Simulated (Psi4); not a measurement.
# C2H3AlF2 (SMILES C=[CH][Al]([F])[F]): PBE/def2-SVP

Aim: the vertical singlet–triplet gap of C2H3AlF2 at PBE/def2-SVP, from 2 runs. 

Program for the calculation: Psi4 1.11.

2 further runs of the same task are left out: 2 set aside as unsound or not needed. Runs told in other sessions of the task aren't counted.

### Step 1. The system as given

C2H3AlF2: 8 atoms, total charge 0, spin state singlet. As SMILES, `C=[CH][Al]([F])[F]`. The coordinates come from a PBE0-D4/def2-TZVP relaxation.

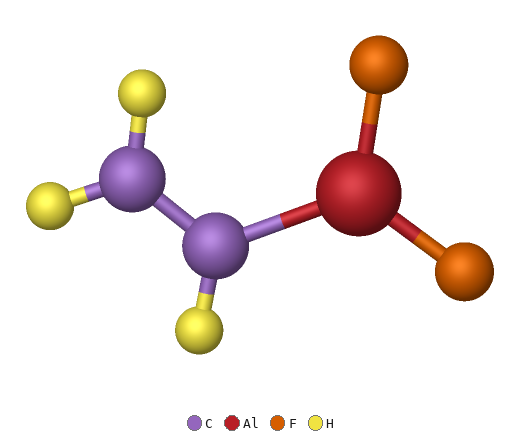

The structure, seen from a chosen angle (carbon purple, aluminium red, fluorine orange, hydrogen yellow).

### Step 2. The energy at PBE/def2-SVP

Contents of c2h3alf2.xyz:

```xyz
8
C2H3AlF2
C      0.445300     0.001300     1.323800
C     -0.228200    -0.569400     0.322600
Al    -0.280600     0.251400    -1.407900
F     -1.090500    -0.401900    -2.677800
F      0.509600     1.669800    -1.660300
H      0.981300     0.938700     1.198400
H      0.494600    -0.438800     2.317600
H     -0.739400    -1.508200     0.528100
```

Contents of c2h3alf2.py:

```python
import psi4

psi4.set_memory('2200 MB')
psi4.set_num_threads(1)
psi4.set_output_file('output.dat', False)

with open('c2h3alf2.xyz') as f:
    atoms = ''.join(f.readlines()[2:])
geom = psi4.geometry('0 1\n' + atoms + 'symmetry c1\nno_reorient\nno_com')

options = {'puream': True, 'e_convergence': 1e-09, 'd_convergence': 1e-08, 'scf_type': 'pk', 'dft_radial_points': 99, 'dft_spherical_points': 590}
psi4.set_options(options)

energy_value, wavefunction = psi4.energy("pbe/def2-SVP", molecule=geom, return_wfn=True)
print(f'pbe/def2-SVP energy: {energy_value:.10f} Eh')
```

Run with:

```
$ python c2h3alf2.py
```

output.dat, shortened:

```text
[...]
  Running in c1 symmetry.
[...]
  Nuclear repulsion =  202.225490550391129
[...]
  Multiplicity = 1
[...]
  Nalpha       = 23
  Nbeta        = 23
[...]
    Number of basis functions: 89
[...]
   @RKS iter   1:  -519.08367974593079   -3.48023e-01   1.07584e-02 ADIIS/DIIS
[...]
   @RKS iter  13:  -519.52993351733323   -9.09495e-13   7.88501e-10 DIIS
[...]
    Orbital Energies [Eh]
    ---------------------
    Doubly Occupied:
       1A    -55.401035     2A    -24.225496     3A    -24.225464
       4A     -9.921916     5A     -9.902025     6A     -3.957641
       7A     -2.567750     8A     -2.562517     9A     -2.559383
      10A     -1.022663    11A     -1.014262    12A     -0.694418
      13A     -0.517238    14A     -0.429822    15A     -0.404114
      16A     -0.374742    17A     -0.369118    18A     -0.351463
      19A     -0.345223    20A     -0.334291    21A     -0.326078
      22A     -0.277746    23A     -0.269440
[...]
  @RKS Final Energy:  -519.52993351733323
   => Energetics <=
    Nuclear Repulsion Energy =            202.2254905503911289
    One-Electron Energy =               -1122.9503378778842944
    Two-Electron Energy =                 452.3792875211281626
    DFT Exchange-Correlation Energy =     -51.1843737109681882
    Empirical Dispersion Energy =           0.0000000000000000
    VV10 Nonlocal Energy =                  0.0000000000000000
    Total Energy =                       -519.5299335173332338
[...]
 Multipole Moments:
 ------------------------------------------------------------------------------------
     Multipole            Electronic (a.u.)      Nuclear  (a.u.)        Total (a.u.)
 ------------------------------------------------------------------------------------
 L = 1.  Multiply by 2.5417464519 to convert [e a0] to [Debye]
 Dipole X            :         12.9944287          -12.9196796            0.0747491
 Dipole Y            :        -19.6932303           19.3931254           -0.3001049
 Dipole Z            :         82.8629827          -82.0577665            0.8052162
 Magnitude           :                                                    0.8625680
[...]
```

The script printed:

```text
pbe/def2-SVP energy: -519.5299335173 Eh
```

It took 17 s on 1 thread of Intel Xeon Platinum 8488C (Sapphire Rapids), shared host; peak memory 1.2 GiB.

### Step 3. The triplet at the same level

Contents of input.inp:

```
memory 2200 MB

molecule system {
  0 3
  C      0.84149504     0.00245664     2.50161944
  C     -0.43123550    -1.07601006     0.60962565
  Al    -0.53025715     0.47507715    -2.66054541
  F     -2.06074634    -0.75948093    -5.06030862
  F      0.96300443     3.15546468    -3.13751228
  H      1.85438825     1.77388591     2.26464779
  H      0.93465854    -0.82921182     4.37962927
  H     -1.39726350    -2.85008494     0.99796437
  units au
  symmetry c1
}

set {
  basis                def2-SVP
  reference            uks
  puream               true
  e_convergence        1e-09
  d_convergence        1e-08
  scf_type             pk
  dft_radial_points    99
  dft_spherical_points 590
  maxiter              100
}

energy("pbe")
```

Run with:

```
$ psi4 -i input.inp -o input.out -n 1
```

input.out, shortened:

```text
[...]
  Running in c1 symmetry.
[...]
  Nuclear repulsion =  202.225490676850569
[...]
  Multiplicity = 3
[...]
  Nalpha       = 24
  Nbeta        = 22
[...]
    Number of basis functions: 89
[...]
   @UKS iter   1:  -518.95500430474306   -2.19347e-01   1.03822e-02 DIIS/ADIIS
[...]
   @UKS iter  13:  -519.37353456539677   -7.04858e-12   5.55475e-09 DIIS
[...]
   @S^2 Observed:                2.005051641E+00
[...]
    Orbital Energies [Eh]
    ---------------------
    Alpha Occupied:
       1A    -55.390770     2A    -24.222625     3A    -24.218015
       4A     -9.932411     5A     -9.926436     6A     -3.948230
       7A     -2.557902     8A     -2.553291     9A     -2.550262
      10A     -1.018158    11A     -1.008695    12A     -0.739057
      13A     -0.536247    14A     -0.446452    15A     -0.408351
      16A     -0.386145    17A     -0.366038    18A     -0.349708
      19A     -0.343087    20A     -0.329404    21A     -0.328962
      22A     -0.321500    23A     -0.290834    24A     -0.121394
    Alpha Virtual:
      25A     -0.044400    26A     -0.009979    27A      0.031984
[...]
  @UKS Final Energy:  -519.37353456539677
   => Energetics <=
    Nuclear Repulsion Energy =            202.2254906768505691
    One-Electron Energy =               -1122.7209230164612563
    Two-Electron Energy =                 452.3547263732183410
    DFT Exchange-Correlation Energy =     -51.2328285990043426
    Empirical Dispersion Energy =           0.0000000000000000
    VV10 Nonlocal Energy =                  0.0000000000000000
    Total Energy =                       -519.3735345653967670
  UHF NO Occupations:
  HONO-2 :   22  A 1.9987668
  HONO-1 :   23  A 1.0000000
[...]
 Multipole Moments:
 ------------------------------------------------------------------------------------
     Multipole            Electronic (a.u.)      Nuclear  (a.u.)        Total (a.u.)
 ------------------------------------------------------------------------------------
 L = 1.  Multiply by 2.5417464519 to convert [e a0] to [Debye]
 Dipole X            :         -1.4181266            1.4983895            0.0802629
 Dipole Y            :          1.9717489           -2.3740520           -0.4023031
 Dipole Z            :         -8.1698536            9.1874944            1.0176407
 Magnitude           :                                                    1.0972158
[...]
```

It took 22 s on 1 thread of Intel Xeon Platinum 8488C (Sapphire Rapids), shared host; peak memory 1.2 GiB.

### Step 4. Summary of results

Level: PBE/def2-SVP.

```
                                        quantity          value
                           singlet: total energy  -519.52993 Eh
                          singlet: dipole moment         2.19 D
                            singlet: HOMO energy       -7.33 eV
                            singlet: LUMO energy       -2.10 eV
                          singlet: HOMO–LUMO gap        5.23 eV
                           triplet: total energy  -519.37353 Eh
                          triplet: dipole moment         2.79 D
     triplet: HOMO energy (highest over α and β)       -3.30 eV
                                   triplet: ⟨S²⟩          2.005
vertical energy of the triplet above the singlet       4.256 eV
```

**Reading.** At this shape the triplet lies 4.26 eV (98 kcal/mol) above the singlet.
